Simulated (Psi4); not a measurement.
## SiH$_{2}$O$_{2}$: excited-state calculation

SiH$_{2}$O$_{2}$, computed with TDDFT (PBE)/aug-cc-pVDZ, RKS (Psi4 1.11).

The geometry comes from this level: PBE0-D4/def2-TZVP.

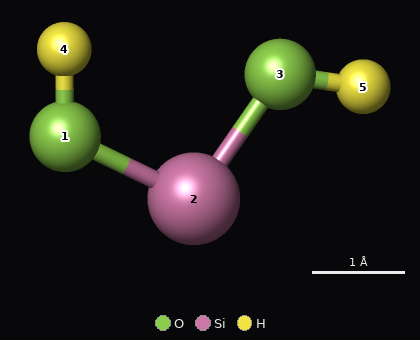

Fig. 1: The input geometry (ball-and-stick view, seen at a tilt; atoms are numbered from 1 in the order of the input).

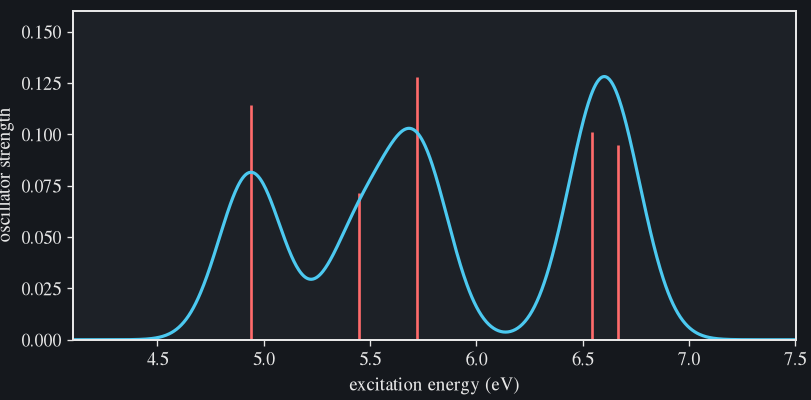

Fig. 2: Computed excitations as sticks (degenerate states added up, dark ones marked on the axis), with a Gaussian envelope of 0.35 eV full width at half maximum, scaled to the tallest. Of the 5 states the lowest lies at 4.94 eV (f = 0.114); the strongest line is at 5.72 eV, or 217 nm (f = 0.128).

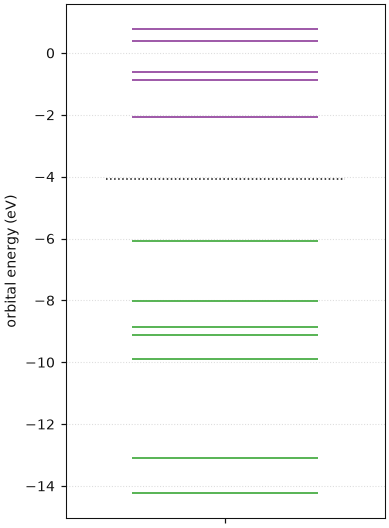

Fig. 3: Orbital energies near the frontier; the dotted line parts filled from empty levels, and levels within 0.02 eV of each other stand side by side. Highest filled −6.08 eV, lowest empty −2.08 eV, 4.00 eV apart.

The input and output of the run follow.

### Input (h2o2si.py)
```python
import psi4

psi4.set_memory(1600000000)
psi4.set_num_threads(1)
psi4.core.set_output_file('psi4.out', False)

geom = psi4.geometry("""
0 1
O     -2.72725274    -0.19955508    -0.51967468
Si    -0.40062194    -1.49534028     1.07279752
O      1.95775627     0.35432365     0.12963521
H     -2.32795361     1.22624328    -1.58000001
H      3.59255834    -0.02475541     0.81900730
units au
symmetry c1
""")

psi4.set_options(dict(basis='aug-cc-pVDZ', puream=True, scf_type='pk', dft_radial_points=99, dft_spherical_points=590, save_jk=True))

from psi4.driver.procrouting.response.scf_response import tdscf_excitations
e, wfn = psi4.energy('pbe', molecule=geom, return_wfn=True)
states = tdscf_excitations(wfn, states=5, tda=False)
for k, s in enumerate(states, 1):
    print(f"root {k}: {s['EXCITATION ENERGY'] * 27.211386:.4f} eV  f = {s['OSCILLATOR STRENGTH (LEN)']:.4f}  {s['SYMMETRY']}")
print('E =', round(e, 9))
for k, v in sorted(psi4.core.scalar_variables().items()):
    print(f'{k:45s} {v:18.10f}')
```

Run as:
```bash
python h2o2si.py
```

### Output
```
=> Loading Basis Set <=

    Name: AUG-CC-PVDZ
    Role: ORBITAL
    Keyword: BASIS

         ---------------------------------------------------------
                                   SCF
                              RKS Reference
                        1 Threads,   1525 MiB Core
         ---------------------------------------------------------

  ==> Geometry <==

    Molecular point group: c1
    Full point group: C1

    Geometry (in Bohr), charge = 0, multiplicity = 1:

       Center              X                  Y                   Z               Mass
    ------------   -----------------  -----------------  -----------------  -----------------
         O           -2.368413803084     0.415919989541    -0.890876500404    15.994914619570
         SI          -0.041783003084    -0.879865210459     0.701595699596    27.976926534650
         O            2.316595206916     0.969798719541    -0.241566610404    15.994914619570
         H           -1.969114673084     1.841718349541    -1.951201830404     1.007825032230
         H            3.951397276916     0.590719659541     0.447805479596     1.007825032230

  Running in c1 symmetry.

  Rotational constants: A =      0.88367  B =      0.29831  C =      0.22302 [cm^-1]
  Rotational constants: A =  26491.62973  B =   8942.99920  C =   6685.96319 [MHz]
  Nuclear repulsion =  103.646253707904961

  Charge       = 0
  Multiplicity = 1
  Electrons    = 32
  Nalpha       = 16
  Nbeta        = 16

  ==> Algorithm <==

  SCF Algorithm Type is PK.
  DIIS enabled.
  MOM disabled.
  Fractional occupation disabled.
  Guess Type is SAD.
  Energy threshold   = 1.00e-06
  Density threshold  = 1.00e-06
  Integral threshold = 1.00e-12

  ==> Primary Basis <==

  Basis Set: AUG-CC-PVDZ
    Blend: AUG-CC-PVDZ
    Number of shells: 39
    Number of basis functions: 91
    Number of Cartesian functions: 97
    Spherical Harmonics?: true
    Max angular momentum: 2

  ==> DFT Potential <==

   => LibXC <=

    Version 7.1.2

   => Composite Functional: PBE <=

    PBE GGA Exchange-Correlation Functional

    Deriv               =              1
    GGA                 =           TRUE
    Meta                =          FALSE

    Exchange Hybrid     =          FALSE
    MP2 Hybrid          =          FALSE

   => Exchange Functionals <=

    1.0000     XC_GGA_X_PBE

   => Correlation Functionals <=

    1.0000     XC_GGA_C_PBE

   => LibXC Density Thresholds  <==

    XC_GGA_C_PBE:  1.00E-12
    XC_GGA_X_PBE:  1.00E-15

   => Molecular Quadrature <=

    Radial Scheme          =       TREUTLER
    Pruning Scheme         =           NONE
    Nuclear Scheme         =       TREUTLER

    Blocking Scheme        =         OCTREE
    BS radius alpha        =              1
    Pruning alpha          =              1
    Radial Points          =             99
    Spherical Points       =            590
    Total Points           =         283550
    Total Blocks           =           2130
    Max Points             =            256
    Max Functions          =             91
    Weights Tolerance      =       1.00E-15

  ==> Integral Setup <==

  Using in-core PK algorithm.
   Calculation information:
      Number of atoms:                   5
      Number of AO shells:              39
      Number of primitives:            117
      Number of atomic orbitals:        97
      Number of basis functions:        91

      Integral cutoff                 1.00e-12
      Number of threads:                 1

  Performing in-core PK
  Using 17526782 doubles for integral storage.
  We computed 304356 shell quartets total.
  Whereas there are 304590 unique shell quartets.

  ==> DiskJK: Disk-Based J/K Matrices <==

    J tasked:                  Yes
    K tasked:                   No
    wK tasked:                  No
    Memory [MiB]:              523
    Schwarz Cutoff:          1E-12

  Cached 50.0% of DFT collocation blocks in 0.347 [GiB].

  Minimum eigenvalue in the overlap matrix is 8.8585999128E-04.
  Reciprocal condition number of the overlap matrix is 1.2217492105E-04.
    Using symmetric orthogonalization.

  ==> Pre-Iterations <==

  SCF Guess: Superposition of Atomic Densities via on-the-fly atomic UHF (no occupation information).

   -------------------------
    Irrep   Nso     Nmo
   -------------------------
     A         91      91
   -------------------------
    Total      91      91
   -------------------------

  ==> Iterations <==

                        Total Energy        Delta E     RMS |[F,P]|

   @RKS iter SAD:  -440.40763664095846   -4.40408e+02   0.00000e+00
   @RKS iter   1:  -440.45439103224862   -4.67544e-02   1.20306e-02 ADIIS/DIIS
   @RKS iter   2:  -437.46795997833789    2.98643e+00   2.92492e-02 ADIIS/DIIS
   @RKS iter   3:  -440.90116810226573   -3.43321e+00   2.23699e-03 ADIIS/DIIS
   @RKS iter   4:  -440.91475988098972   -1.35918e-02   9.17979e-04 ADIIS/DIIS
   @RKS iter   5:  -440.91889414230695   -4.13426e-03   3.20435e-04 ADIIS/DIIS
   @RKS iter   6:  -440.91915936556848   -2.65223e-04   1.64818e-04 ADIIS/DIIS
   @RKS iter   7:  -440.91924887213088   -8.95066e-05   3.33690e-05 DIIS
   @RKS iter   8:  -440.91925265144863   -3.77932e-06   6.31862e-06 DIIS
   @RKS iter   9:  -440.91925278932536   -1.37877e-07   9.23368e-07 DIIS
  Energy and wave function converged.

  ==> Post-Iterations <==

   Electrons on quadrature grid:
      Ntotal   =   32.0000003674 ; deviation = 3.674e-07

    Orbital Energies [Eh]
    ---------------------

    Doubly Occupied:

       1A    -65.469311     2A    -18.793458     3A    -18.786888
       4A     -5.093052     5A     -3.507407     6A     -3.505411
       7A     -3.500791     8A     -0.948932     9A     -0.922714
      10A     -0.523231    11A     -0.480913    12A     -0.363270
      13A     -0.334975    14A     -0.325188    15A     -0.294116
      16A     -0.223364

    Virtual:

      17A     -0.076567    18A     -0.032220    19A     -0.021990
      20A      0.014727    21A      0.028289    22A      0.032098
      23A      0.048985    24A      0.064981    25A      0.083473
      26A      0.100753    27A      0.115151    28A      0.120799
      29A      0.125242    30A      0.129464    31A      0.163747
      32A      0.178184    33A      0.185873    34A      0.190235
      35A      0.213611    36A      0.258387    37A      0.262850
      38A      0.276422    39A      0.279389    40A      0.290568
      41A      0.292909    42A      0.356972    43A      0.377520
      44A      0.401753    45A      0.426411    46A      0.449750
      47A      0.462535    48A      0.503115    49A      0.518766
      50A      0.525583    51A      0.536059    52A      0.556337
      53A      0.640494    54A      0.694569    55A      0.722123
      56A      0.753931    57A      0.812795    58A      0.831700
      59A      0.895162    60A      0.897976    61A      0.973083
      62A      0.975243    63A      0.985730    64A      1.041603
      65A      1.128714    66A      1.146556    67A      1.202156
      68A      1.202447    69A      1.265720    70A      1.378938
      71A      1.420354    72A      1.723568    73A      1.812655
      74A      1.890974    75A      1.952423    76A      2.067311
      77A      2.078427    78A      2.267122    79A      2.302855
      80A      2.502481    81A      2.542296    82A      3.139024
      83A      3.158663    84A      3.180098    85A      3.202068
      86A      3.213804    87A      3.222905    88A      3.254729
      89A      3.266523    90A      3.704086    91A      3.736157

    Final Occupation by Irrep:
              A
    DOCC [    16 ]
    NA   [    16 ]
    NB   [    16 ]

  @RKS Final Energy:  -440.91925278932536

   => Energetics <=

    Nuclear Repulsion Energy =            103.6462537079049611
    One-Electron Energy =                -815.5861352391173114
    Two-Electron Energy =                 309.5545719131955593
    DFT Exchange-Correlation Energy =     -38.5339431713085503
    Empirical Dispersion Energy =           0.0000000000000000
    VV10 Nonlocal Energy =                  0.0000000000000000
    Total Energy =                       -440.9192527893253555

Computation Completed

Properties will be evaluated at   0.000000,   0.000000,   0.000000 [a0]

Properties computed using the SCF density matrix

 Multipole Moments:

 ------------------------------------------------------------------------------------
     Multipole            Electronic (a.u.)      Nuclear  (a.u.)        Total (a.u.)
 ------------------------------------------------------------------------------------

 L = 1.  Multiply by 2.5417464519 to convert [e a0] to [Debye]
 Dipole X            :         -0.3393218            0.9827718            0.6434500
 Dipole Y            :         -0.9366596            1.2000747            0.2634152
 Dipole Z            :          0.6779561           -0.7406014           -0.0626453
 Magnitude           :                                                    0.6980973

 ------------------------------------------------------------------------------------

	total time  =          8 seconds =       0.13 minutes

******************************************************************************************
**********                               WARNING                                **********
**********       The names of excited state variables changed between 1.5       **********
**********     and 1.6. For a quick solution, remove the symmetry specifier     **********
**********   from the variable name. For full details, see 'Notes on Psivars'   **********
**********                        in the documentation.                         **********
******************************************************************************************

         ---------------------------------------------------------
                         TDSCF excitation energies
         ---------------------------------------------------------

  ==> Options <==

     Residual threshold  : 1.0000e-04
     Initial guess       : denominators
     Reference           : RHF
     Solver type         : RPA (Hamiltonian)

  ==> Requested Excitations <==

      5 singlet states with A symmetry

  ==> Seeking the lowest 5 singlet states with A symmetry

                        Generalized Hamiltonian Solver

  ==> Options <==

    Max number of iterations        = 60
    Eigenvector tolerance           = 1.0000e-04
    Max number of expansion vectors = 1000

  => Iterations <=
                              Max[D[value]]     Max[|R|]   # vectors
  HamiltonianSolver iter   1:   2.53025e-01  1.21770e-01     20
  HamiltonianSolver iter   2:   8.44640e-03  4.45432e-02     25
  HamiltonianSolver iter   3:   4.94012e-03  8.98409e-02     35
  HamiltonianSolver iter   4:   2.14939e-03  2.26070e-02     45
  HamiltonianSolver iter   5:   7.62588e-05  9.18156e-03     55
  HamiltonianSolver iter   6:   1.01122e-05  3.81408e-03     65
  HamiltonianSolver iter   7:   1.38925e-06  1.74272e-03     75
  HamiltonianSolver iter   8:   2.68722e-07  7.29738e-04     81
  HamiltonianSolver iter   9:   4.70345e-08  2.58792e-04     85
  HamiltonianSolver iter  10:   4.90593e-09  9.92481e-05     89      Converged

******************************************************************************************
**********                               WARNING                                **********
**********  Length-gauge rotatory strengths are **NOT** gauge-origin invariant  **********
******************************************************************************************

                                    Excitation Energy         Total Energy        Oscillator Strength             Rotatory Strength
     #   Sym: GS->ES (Trans)        au              eV              au          au (length)    au (velocity)    au (length)    au (velocity)
    ---- -------------------- --------------- --------------- --------------- --------------- --------------- --------------- ---------------
     1        A->A (1 A)       0.18153         4.93968        -440.73772       0.1143          0.1179          0.0000          0.0000
     2        A->A (1 A)       0.20028         5.44983        -440.71898       0.0715          0.0734         -0.0000         -0.0000
     3        A->A (1 A)       0.21031         5.72275        -440.70895       0.1281          0.1313          0.0000          0.0000
     4        A->A (1 A)       0.24044         6.54277        -440.67881       0.1011          0.1003         -0.0001         -0.0001
     5        A->A (1 A)       0.24497         6.66601        -440.67428       0.0949          0.0949          0.0002          0.0002

Contributing excitations and de-excitations
Only contributions with abs(coeff) > 1.00e-01 will be printed:

Excited State    1 (1 A):   0.18153 au   251.00 nm f = 0.1143
  Sums of squares: Xssq =  1.015119e+00; Yssq =  1.511908e-02; Xssq - Yssq =  1.000000e+00
     12a  ->  17a     0.128087 ( 1.641%)
     16a  ->  17a    -0.981423 (96.319%)
     16a  ->  22a     0.131328 ( 1.725%)
     16a  <-  17a     0.103821 ( 1.078%)

Excited State    2 (1 A):   0.20028 au   227.50 nm f = 0.0715
  Sums of squares: Xssq =  1.001883e+00; Yssq =  1.882889e-03; Xssq - Yssq =  1.000000e+00
     16a  ->  18a     0.971044 (94.293%)
     16a  ->  19a    -0.136332 ( 1.859%)
     16a  ->  23a    -0.127225 ( 1.619%)

Excited State    3 (1 A):   0.21031 au   216.65 nm f = 0.1281
  Sums of squares: Xssq =  1.001625e+00; Yssq =  1.625184e-03; Xssq - Yssq =  1.000000e+00
     15a  ->  17a     0.194914 ( 3.799%)
     16a  ->  18a    -0.104876 ( 1.100%)
     16a  ->  19a    -0.952747 (90.773%)
     16a  ->  20a     0.111841 ( 1.251%)
     16a  ->  21a     0.124152 ( 1.541%)

Excited State    4 (1 A):   0.24044 au   189.50 nm f = 0.1011
  Sums of squares: Xssq =  1.002526e+00; Yssq =  2.525923e-03; Xssq - Yssq =  1.000000e+00
     15a  ->  17a     0.612522 (37.518%)
     16a  ->  20a    -0.776976 (60.369%)

Excited State    5 (1 A):   0.24497 au   185.99 nm f = 0.0949
  Sums of squares: Xssq =  1.004002e+00; Yssq =  4.001844e-03; Xssq - Yssq =  1.000000e+00
     15a  ->  17a     0.668737 (44.721%)
     16a  ->  19a     0.133051 ( 1.770%)
     16a  ->  20a     0.569499 (32.433%)
     16a  ->  21a    -0.408347 (16.675%)
     16a  ->  24a    -0.126557 ( 1.602%)

******************************************************************************************
**********                               WARNING                                **********
**********       The names of excited state variables changed between 1.5       **********
**********     and 1.6. For a quick solution, remove the symmetry specifier     **********
**********   from the variable name. For full details, see 'Notes on Psivars'   **********
**********                        in the documentation.                         **********
******************************************************************************************
```

### Standard output
```
root 1: 4.9397 eV  f = 0.1143  A
root 2: 5.4498 eV  f = 0.0715  A
root 3: 5.7227 eV  f = 0.1281  A
root 4: 6.5428 eV  f = 0.1011  A
root 5: 6.6660 eV  f = 0.0949  A
E = -440.919252789
CURRENT ENERGY                                   -440.9192527893
CURRENT REFERENCE ENERGY                         -440.9192527893
DD SOLVATION ENERGY                                 0.0000000000
DFT FUNCTIONAL TOTAL ENERGY                      -440.9192527893
DFT TOTAL ENERGY                                 -440.9192527893
DFT VV10 ENERGY                                     0.0000000000
DFT XC ENERGY                                     -38.5339431713
GRID ELECTRONS ALPHA                               16.0000001837
GRID ELECTRONS BETA                                16.0000001837
GRID ELECTRONS TOTAL                               32.0000003674
NUCLEAR REPULSION ENERGY                          103.6462537079
ONE-ELECTRON ENERGY                              -815.5861352391
PCM POLARIZATION ENERGY                             0.0000000000
PE ENERGY                                           0.0000000000
SCF ITERATION ENERGY                             -440.9192527893
SCF ITERATIONS                                      9.0000000000
SCF TOTAL ENERGY                                 -440.9192527893
TWO-ELECTRON ENERGY                               309.5545719132
XC GRID RADIAL POINTS                              99.0000000000
XC GRID SPHERICAL POINTS                          590.0000000000
XC GRID TOTAL POINTS                           283550.0000000000
```

### Key numbers

```json
{"quantity": "outcome", "value": "converged"}
{"quantity": "total energy", "value": "−440.919253 hartree"}
{"quantity": "basis functions", "value": "91"}
{"quantity": "HOMO", "value": "−6.08 eV"}
{"quantity": "LUMO", "value": "−2.08 eV"}
{"quantity": "dipole moment", "value": "1.77 D"}
{"quantity": "lowest excitation", "value": "4.94 eV"}
{"quantity": "hardware", "value": "1 thread of AMD EPYC (Zen 5), 24 GiB of memory available, shared host"}
{"quantity": "wall time", "value": "52 s"}
{"quantity": "peak memory", "value": "0.79 GiB"}
```
